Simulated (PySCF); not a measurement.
# Geometry relaxation of C2H8Si

The run: geometry relaxation of C2H8Si. Method and program: PBE0-D3(BJ)/def2-SVPD geometry optimisation, gas phase (PySCF 2.14.0).

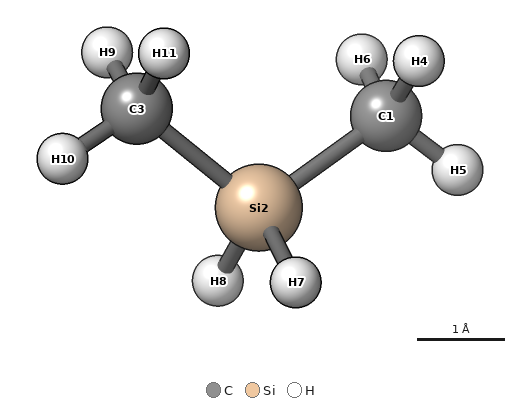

Figure 1. The starting structure (ball-and-stick view, seen at a tilt; atoms are numbered from 1 in the order of the input). Bond lengths as drawn: C–H 1.09 Å, C–Si 1.90 Å and H–Si 1.47 Å.

## Summary

- outcome: converged
- total energy: −370.165847 hartree
- dipole moment: 0.78 D
- point group: C2v
- hardware: 1 CPU thread, shared host
- wall time: 32 s
- peak memory: 0.56 GiB

## Input
```
{"job": {"xc": "PBE0", "basis": "def2-SVPD", "d3": "d3bj", "grid": 2, "kind": "geom"}, "charge": 0, "multiplicity": 1}
C      0.873003    -1.101768    -0.730548
Si    -0.583542    -0.415802     0.275997
C     -0.370856     1.458683     0.493205
H      1.820240    -0.919703    -0.230554
H      0.780181    -2.173873    -0.875278
H      0.928653    -0.642839    -1.713774
H     -0.620386    -1.063295     1.594872
H     -1.842447    -0.689919    -0.430679
H     -0.344089     1.969000    -0.465663
H     -1.191311     1.881014     1.065501
H      0.550554     1.698503     1.016920
```

The first line tells a small driver script what to run in PySCF; the rest is the geometry in Å.

Launch command:
```bash
OMP_NUM_THREADS=1 python <driver script> task.json out
```

## The program's output
```
step   0  E = -370.16421770  max force = 0.017447
step   1  E = -370.16579046  max force = 0.002108
step   2  E = -370.16584328  max force = 0.000821
step   3  E = -370.16584734  max force = 0.000140
optimisation converged
```

## Trajectory as extended XYZ (Å, eV, eV/Å), 4 frames, from step=0 to step=3
```
11
Properties=species:S:1:pos:R:3:forces:R:3 step=0 energy=-10072.68142
C     0.8730   -1.1018   -0.7306   -0.5590   0.1512   0.3692
Si   -0.5835   -0.4158    0.2760    0.8971   0.6378  -0.4219
C    -0.3709    1.4587    0.4932   -0.1633  -0.6670  -0.0242
H     1.8202   -0.9197   -0.2306    0.3887   0.1105   0.2737
H     0.7802   -2.1739   -0.8753   -0.0554  -0.4999  -0.0579
H     0.9286   -0.6428   -1.7138   -0.0353   0.2447  -0.4197
H    -0.6204   -1.0633    1.5949   -0.0562  -0.2389   0.4391
H    -1.8424   -0.6899   -0.4307   -0.4500  -0.1182  -0.2035
H    -0.3441    1.9690   -0.4657    0.0022   0.1631  -0.4572
H    -1.1913    1.8810    1.0655   -0.3878   0.1874   0.2674
H     0.5505    1.6985    1.0169    0.4190   0.0292   0.2351
11
Properties=species:S:1:pos:R:3:forces:R:3 step=1 energy=-10072.72422
C     0.8818   -1.1074   -0.7277    0.0721   0.0647  -0.0352
Si   -0.5469   -0.3881    0.2633   -0.1084  -0.0724   0.0543
C    -0.3852    1.4710    0.5055    0.0859   0.0466  -0.0416
H     1.8435   -0.9277   -0.2217   -0.0284   0.0004  -0.0080
H     0.7758   -2.1938   -0.8660   -0.0397   0.0213   0.0281
H     0.9402   -0.6478   -1.7269   -0.0057  -0.0075   0.0275
H    -0.6105   -1.0604    1.6026    0.0164   0.0202  -0.0244
H    -1.8394   -0.6855   -0.4373    0.0337   0.0118  -0.0009
H    -0.3627    1.9947   -0.4632    0.0006  -0.0192   0.0217
H    -1.2245    1.8813    1.0867   -0.0047  -0.0535  -0.0069
H     0.5447    1.7203    1.0406   -0.0217  -0.0123  -0.0146
11
Properties=species:S:1:pos:R:3:forces:R:3 step=2 energy=-10072.72565
C     0.8804   -1.1000   -0.7255    0.0371   0.0148  -0.0209
Si   -0.5509   -0.3907    0.2652   -0.0422  -0.0283   0.0208
C    -0.3803    1.4662    0.5018    0.0295   0.0319  -0.0119
H     1.8403   -0.9190   -0.2185   -0.0079  -0.0017   0.0028
H     0.7711   -2.1857   -0.8615   -0.0062  -0.0042   0.0034
H     0.9371   -0.6396   -1.7237   -0.0067  -0.0024   0.0056
H    -0.6115   -1.0610    1.6037    0.0073   0.0045  -0.0010
H    -1.8404   -0.6871   -0.4377    0.0056   0.0041  -0.0056
H    -0.3576    1.9877   -0.4672   -0.0042  -0.0069   0.0032
H    -1.2208    1.8725    1.0828   -0.0064  -0.0049   0.0030
H     0.5494    1.7133    1.0366   -0.0060  -0.0069   0.0006
11
Properties=species:S:1:pos:R:3:forces:R:3 step=3 energy=-10072.72576
C     0.8806   -1.0984   -0.7254    0.0064  -0.0007  -0.0039
Si   -0.5527   -0.3920    0.2660   -0.0066  -0.0046   0.0031
C    -0.3791    1.4657    0.5009    0.0024   0.0072  -0.0006
H     1.8396   -0.9167   -0.2173   -0.0013  -0.0003   0.0027
H     0.7713   -2.1843   -0.8611    0.0015  -0.0013  -0.0008
H     0.9359   -0.6376   -1.7231   -0.0035   0.0001  -0.0001
H    -0.6118   -1.0613    1.6047    0.0028   0.0010   0.0009
H    -1.8411   -0.6877   -0.4384    0.0009   0.0016  -0.0028
H    -0.3565    1.9859   -0.4685   -0.0021  -0.0021  -0.0010
H    -1.2199    1.8718    1.0820   -0.0001   0.0021   0.0004
H     0.5506    1.7112    1.0360   -0.0005  -0.0031   0.0019
```

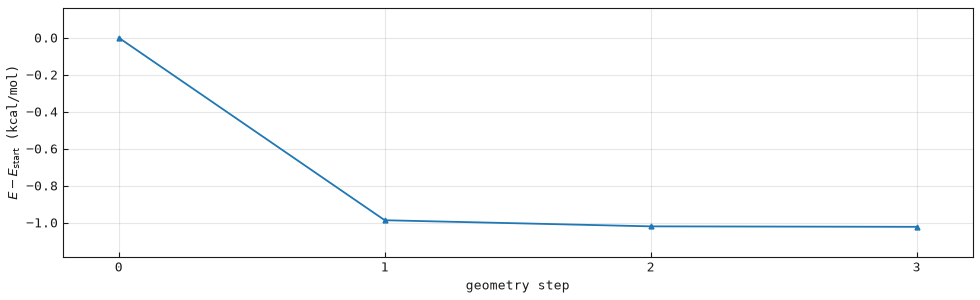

Figure 2. Progress of the relaxation, step by step (steps are counted from 0).

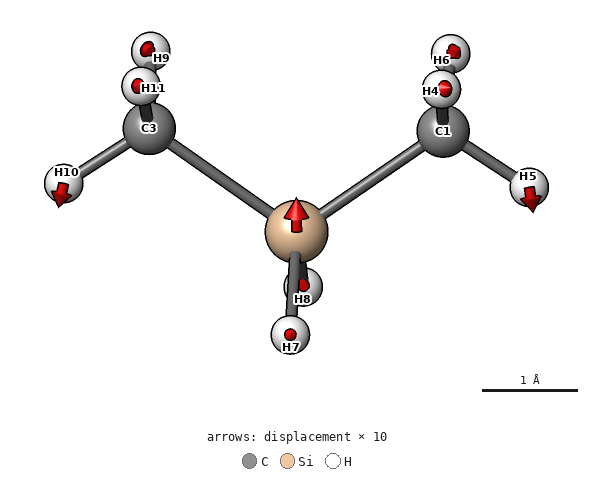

Figure 3. The starting structure with the displacements as red arrows, magnified 10 times (ball-and-stick view, seen at a tilt). The two geometries are laid on each other by the best rigid fit. The largest move after the best rigid fit is that of Si2, 0.038 Å. Largest moves by element: Si 0.038 Å, H 0.028 Å, C 0.006 Å. Among the contacts that change: Si2–H7 1.470 → 1.498 Å, C1–Si2 1.899 → 1.881 Å, C1–H4 1.086 → 1.100 Å. Among the angles that change: C1–Si2–C3 109.4° → 111.5°. The energy falls by 1.02 kcal/mol in 3 geometry steps. Largest force component: 0.9 eV/Å at the start, 0.0072 eV/Å at the end. (Atoms are counted from 1 in the order of the input.)

Hardware: one thread of Arm Neoverse N1. The machine was shared with other jobs.
